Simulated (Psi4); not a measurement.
# Run report: SiH₂Cl₂, single-point calculation

System: SiH₂Cl₂, SMILES Cl[SiH2]Cl.
Method: MP2/cc-pVDZ, RHF (Psi4 1.11).

The geometry comes from this level: PBE0-D4/def2-TZVP.

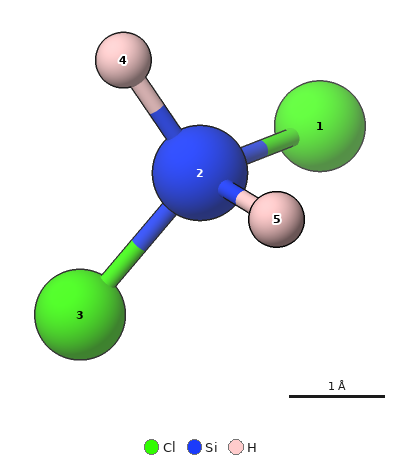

**Figure 1.** The structure (ball-and-stick view, seen at an oblique angle; atoms are numbered from 1 in the order of the input).

## Input file (cl2h2si.inp)
```
memory 1600 MB

molecule {
  Cl    -1.036100    -0.393400     1.609300
  Si     0.136800    -0.071700    -0.028900
  Cl    -0.799200     1.196800    -1.324000
  H      0.352000    -1.362200    -0.711200
  H      1.396500     0.556600     0.413400
  symmetry c1
}

set basis cc-pVDZ
set scf_type df
set num_frozen_docc 15
set guess huckel

e, wfn = energy("mp2", return_wfn=True)
print_variables()
```

Hardware: 1 thread of AMD EPYC 7571, 64 GiB of memory available, shared host.

Run as:
```bash
psi4 cl2h2si.inp cl2h2si.out -n 1
```

## The program's output
```
Psi4 1.11 release

   => Loading Basis Set <=

    Name: CC-PVDZ
    Role: ORBITAL
    Keyword: BASIS

         ---------------------------------------------------------
                                   SCF
                              RHF Reference
                        1 Threads,   1525 MiB Core
         ---------------------------------------------------------

  ==> Geometry <==

    Molecular point group: c1
    Full point group: C1

    Geometry (in Angstrom), charge = 0, multiplicity = 1:

       Center              X                  Y                   Z               Mass
    ------------   -----------------  -----------------  -----------------  -----------------
         CL          -0.449802147562    -0.646337610799     1.520558629271    34.968852682000
         SI           0.723097852438    -0.324637610799    -0.117641370729    27.976926534650
         CL          -0.212902147562     0.943862389201    -1.412741370729    34.968852682000
         H            0.938297852438    -1.615137610799    -0.799941370729     1.007825032230
         H            1.982797852438     0.303662389201     0.324658629271     1.007825032230

  Running in c1 symmetry.

  Rotational constants: A =      0.47199  B =      0.08485  C =      0.07384 [cm^-1]
  Rotational constants: A =  14149.76769  B =   2543.71561  C =   2213.57312 [MHz]
  Nuclear repulsion =  191.963420987880852

  Charge       = 0
  Multiplicity = 1
  Electrons    = 50
  Nalpha       = 25
  Nbeta        = 25

  ==> Algorithm <==

  SCF Algorithm Type is DF.
  DIIS enabled.
  MOM disabled.
  Fractional occupation disabled.
  Guess Type is HUCKEL.
  Energy threshold   = 1.00e-08
  Density threshold  = 1.00e-08
  Integral threshold = 1.00e-12

  ==> Primary Basis <==

  Basis Set: CC-PVDZ
    Blend: CC-PVDZ
    Number of shells: 30
    Number of basis functions: 64
    Number of Cartesian functions: 67
    Spherical Harmonics?: true
    Max angular momentum: 2

   => Loading Basis Set <=

    Name: (CC-PVDZ AUX)
    Role: JKFIT
    Keyword: DF_BASIS_SCF

  ==> Integral Setup <==

  DFHelper Memory: AOs need 0.013 GiB; user supplied 1.118 GiB.
  SCF_SUBTYPE=INCORE selected. In-core MEM_DF algorithm will be used.
  Using in-core AOs.

  ==> MemDFJK: Density-Fitted J/K Matrices <==

    J tasked:                   Yes
    K tasked:                   Yes
    wK tasked:                   No
    Memory [MiB]:              1144
    Algorithm:                 Core
    Schwarz Cutoff:           1E-12
    Mask sparsity (%):       0.0000
    Fitting Condition:        1E-10

   => Auxiliary Basis Set <=

  Basis Set: (CC-PVDZ AUX)
    Blend: CC-PVDZ-JKFIT
    Number of shells: 126
    Number of basis functions: 382
    Number of Cartesian functions: 440
    Spherical Harmonics?: true
    Max angular momentum: 3

  Minimum eigenvalue in the overlap matrix is 1.2419719569E-02.
  Reciprocal condition number of the overlap matrix is 3.3648598706E-03.
    Using symmetric orthogonalization.

  ==> Pre-Iterations <==

   -------------------------------------------------------
    Irrep   Nso     Nmo     Nalpha   Nbeta   Ndocc  Nsocc
   -------------------------------------------------------
     A         64      64      25      25      25       0
   -------------------------------------------------------
    Total      64      64      25      25      25       0
   -------------------------------------------------------

  ==> Iterations <==

                           Total Energy        Delta E     RMS |[F,P]|

   @DF-RHF iter   1: -1208.65041078071999   -1.20865e+03   1.98020e-02 ADIIS/DIIS
   @DF-RHF iter   2: -1209.14034372481069   -4.89933e-01   4.66316e-03 ADIIS/DIIS
   @DF-RHF iter   3: -1209.19410418892653   -5.37605e-02   1.48465e-03 ADIIS/DIIS
   @DF-RHF iter   4: -1209.19986670415710   -5.76252e-03   1.95702e-04 ADIIS/DIIS
   @DF-RHF iter   5: -1209.20007425023323   -2.07546e-04   4.57885e-05 DIIS
   @DF-RHF iter   6: -1209.20008343234144   -9.18211e-06   8.92132e-06 DIIS
   @DF-RHF iter   7: -1209.20008385293750   -4.20596e-07   1.88268e-06 DIIS
   @DF-RHF iter   8: -1209.20008387598182   -2.30443e-08   5.16572e-07 DIIS
   @DF-RHF iter   9: -1209.20008387787379   -1.89198e-09   1.20034e-07 DIIS
   @DF-RHF iter  10: -1209.20008387797157   -9.77707e-11   2.15245e-08 DIIS
   @DF-RHF iter  11: -1209.20008387797384   -2.27374e-12   2.74638e-09 DIIS
  Energy and wave function converged.

  ==> Post-Iterations <==

    Orbital Energies [Eh]
    ---------------------

    Doubly Occupied:

       1A   -104.837747     2A   -104.837742     3A    -68.878446
       4A    -10.567206     5A    -10.567195     6A     -8.034267
       7A     -8.034259     8A     -8.031630     9A     -8.031622
      10A     -8.031567    11A     -8.031559    12A     -6.220782
      13A     -4.328041    14A     -4.326820    15A     -4.325565
      16A     -1.130199    17A     -1.100813    18A     -0.734522
      19A     -0.565344    20A     -0.560044    21A     -0.557754
      22A     -0.482464    23A     -0.482301    24A     -0.465918
      25A     -0.453751

    Virtual:

      26A      0.137937    27A      0.142483    28A      0.184439
      29A      0.201153    30A      0.387938    31A      0.392088
      32A      0.406711    33A      0.418553    34A      0.462944
      35A      0.470474    36A      0.550364    37A      0.550682
      38A      0.577117    39A      0.713445    40A      0.751900
      41A      0.767747    42A      0.806928    43A      0.837005
      44A      0.911976    45A      0.933700    46A      0.939024
      47A      0.967776    48A      0.971784    49A      1.005281
      50A      1.054836    51A      1.068963    52A      1.075053
      53A      1.079353    54A      1.106189    55A      1.147294
      56A      1.240889    57A      1.511213    58A      1.538356
      59A      1.589199    60A      1.723883    61A      1.772344
      62A      1.857788    63A      2.143375    64A      2.253052

    Final Occupation by Irrep:
              A
    DOCC [    25 ]
    NA   [    25 ]
    NB   [    25 ]

  @DF-RHF Final Energy: -1209.20008387797384

   => Energetics <=

    Nuclear Repulsion Energy =            191.9634209878808520
    One-Electron Energy =               -2055.0918941583672677
    Two-Electron Energy =                 653.9283892925125201
    Total Energy =                      -1209.2000838779738388

Computation Completed

Properties will be evaluated at   0.000000,   0.000000,   0.000000 [a0]

Properties computed using the SCF density matrix

 Multipole Moments:

 ------------------------------------------------------------------------------------
     Multipole            Electronic (a.u.)      Nuclear  (a.u.)        Total (a.u.)
 ------------------------------------------------------------------------------------

 L = 1.  Multiply by 2.5417464519 to convert [e a0] to [Debye]
 Dipole X            :         -2.8001741            3.3608640            0.5606899
 Dipole Y            :          1.2572649           -1.5089095           -0.2516446
 Dipole Z            :          0.4555231           -0.5468273           -0.0913042
 Magnitude           :                                                    0.6213168

 ------------------------------------------------------------------------------------

	total time  =          3 seconds =       0.05 minutes

  //>>>>>>>>>>>>>>>>>>>>>>>>>>>>>>>>>>>//
  //               DFMP2               //
  //<<<<<<<<<<<<<<<<<<<<<<<<<<<<<<<<<<<//

   => Loading Basis Set <=

    Name: (CC-PVDZ AUX)
    Role: RIFIT
    Keyword: DF_BASIS_MP2

	 --------------------------------------------------------
	                          DF-MP2
	      2nd-Order Density-Fitted Moller-Plesset Theory
	              RMP2 Wavefunction,   1 Threads

	 --------------------------------------------------------

   => Auxiliary Basis Set <=

  Basis Set: (CC-PVDZ AUX)
    Blend: CC-PVDZ-RI
    Number of shells: 84
    Number of basis functions: 256
    Number of Cartesian functions: 300
    Spherical Harmonics?: true
    Max angular momentum: 3

	 --------------------------------------------------------
	                 NBF =    64, NAUX =   256
	 --------------------------------------------------------
	   CLASS    FOCC     OCC    AOCC    AVIR     VIR    FVIR
	   PAIRS      15      25      10      39      39       0
	 --------------------------------------------------------

	-----------------------------------------------------------
	 ==================> DF-MP2 Energies <====================
	-----------------------------------------------------------
	 Reference Energy          =   -1209.2000838779738388 [Eh]
	 Singles Energy            =      -0.0000000000000000 [Eh]
	 Same-Spin Energy          =      -0.0912775013781270 [Eh]
	 Opposite-Spin Energy      =      -0.2739101886661239 [Eh]
	 Correlation Energy        =      -0.3651876900442509 [Eh]
	 Total Energy              =   -1209.5652715680180336 [Eh]
	-----------------------------------------------------------
	 ================> DF-SCS-MP2 Energies <==================
	-----------------------------------------------------------
	 SCS Same-Spin Scale       =       0.3333333333333333 [-]
	 SCS Opposite-Spin Scale   =       1.2000000000000000 [-]
	 SCS Same-Spin Energy      =      -0.0304258337927090 [Eh]
	 SCS Opposite-Spin Energy  =      -0.3286922263993487 [Eh]
	 SCS Correlation Energy    =      -0.3591180601920577 [Eh]
	 SCS Total Energy          =   -1209.5592019381658702 [Eh]
	-----------------------------------------------------------

	total time  =          0 seconds =       0.00 minutes

  Variable Map:
  ----------------------------------------------------------------------------
  "CURRENT CORRELATION ENERGY"           =>      -0.365187690044
  "CURRENT ENERGY"                       =>   -1209.565271568018
  "CURRENT REFERENCE ENERGY"             =>   -1209.200083877974
  "CUSTOM SCS-MP2 CORRELATION ENERGY"    =>      -0.359118060192
  "CUSTOM SCS-MP2 TOTAL ENERGY"          =>   -1209.559201938166
  "DD SOLVATION ENERGY"                  =>       0.000000000000
  "HF KINETIC ENERGY"                    =>    1209.371113886920
  "HF POTENTIAL ENERGY"                  =>   -2418.571197764893
  "HF TOTAL ENERGY"                      =>   -1209.200083877974
  "HF VIRIAL RATIO"                      =>       1.999858579383
  "MP2 CORRELATION ENERGY"               =>      -0.365187690044
  "MP2 DOUBLES ENERGY"                   =>      -0.365187690044
  "MP2 OPPOSITE-SPIN CORRELATION ENERGY" =>      -0.273910188666
  "MP2 SAME-SPIN CORRELATION ENERGY"     =>      -0.091277501378
  "MP2 SINGLES ENERGY"                   =>      -0.000000000000
  "MP2 TOTAL ENERGY"                     =>   -1209.565271568018
  "NUCLEAR REPULSION ENERGY"             =>     191.963420987881
  "ONE-ELECTRON ENERGY"                  =>   -2055.091894158367
  "PCM POLARIZATION ENERGY"              =>       0.000000000000
  "PE ENERGY"                            =>       0.000000000000
  "SCF ITERATION ENERGY"                 =>   -1209.200083877974
  "SCF ITERATIONS"                       =>      11.000000000000
  "SCF TOTAL ENERGY"                     =>   -1209.200083877974
  "SCS-MP2 CORRELATION ENERGY"           =>      -0.359118060192
  "SCS-MP2 TOTAL ENERGY"                 =>   -1209.559201938166
  "TWO-ELECTRON ENERGY"                  =>     653.928389292513

  Array Variable Map:
  ----------------------------------------------------------------------------
  "CURRENT DIPOLE"                       =>       0.560689857504 ... -0.091304165569 1 by 3
  "SCF DIPOLE"                           =>       0.560689857504 ... -0.091304165569 1 by 3
  "SCF TOTAL ENERGIES"                   =>   -1208.650410780720 ... -1209.200083877974 1 by 11

    Psi4 run time: 0:00:03.33
```

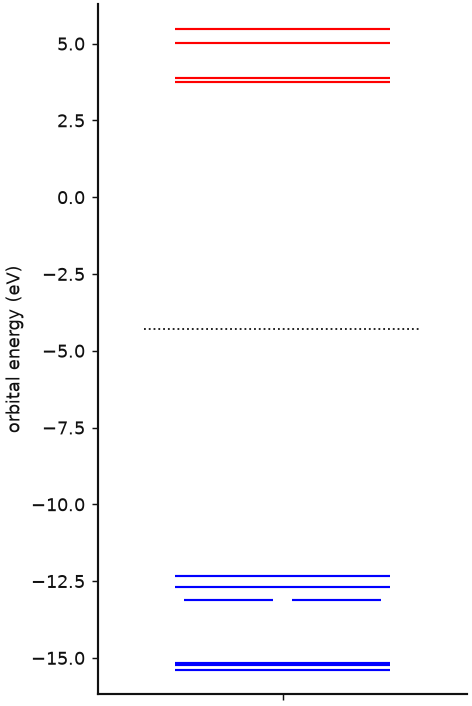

**Figure 2.** Orbital energies near the frontier (SCF reference); the dotted line parts filled from empty levels, and levels within 0.02 eV of each other stand side by side. Highest filled −12.35 eV, lowest empty 3.75 eV, 16.10 eV apart.

## Results in brief

| quantity | value |
| --- | --- |
| outcome | converged |
| total energy | −1209.565272 hartree |
| SCF energy | −1209.200084 hartree |
| MP2 energy | −1209.565272 hartree |
| correlation energy | −0.365188 hartree |
| basis functions | 64 |
| HOMO of the SCF reference | −12.35 eV |
| LUMO of the SCF reference | 3.75 eV |
| wall time | 5.4 s |
| peak memory | 0.26 GiB |
